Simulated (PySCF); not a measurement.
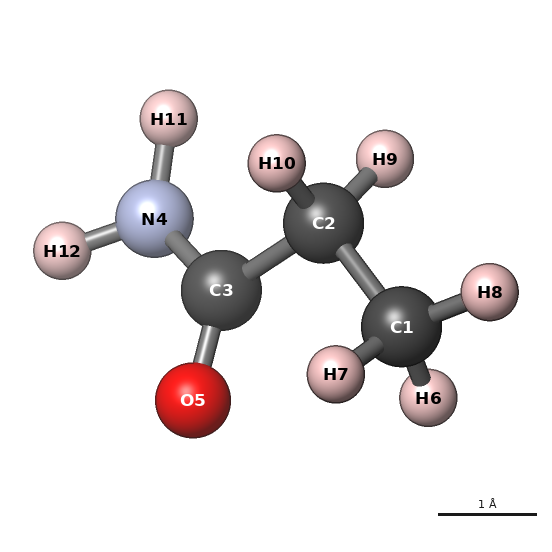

Geometry: a frame of a GFN2-xTB molecular-dynamics simulation, not a minimum.

How are the neighbours of atom 2 arranged?

C2 has 4 neighbours (C1 at 1.55, C3 at 1.50, H9 at 1.13, H10 at 1.09 Å); the arrangement is tetrahedral.

Describe the coordination of atom 3.

C3 has 3 neighbours (C2 at 1.50, N4 at 1.40, O5 at 1.19 Å); the arrangement is trigonal planar.

Describe the coordination of atom 1.

C1 has 4 neighbours (C2 at 1.55, H6 at 1.09, H7 at 1.06, H8 at 1.11 Å); the arrangement is tetrahedral.

What is the dihedral angle C1–C2–C3–O5?

14° in size, that is syn (eclipsed).

Time and hardware: the PBE0/pcSseg-1 NMR shielding run behind this (12 atoms in its input) needed 20 s of wall time on one thread (processor not recorded).
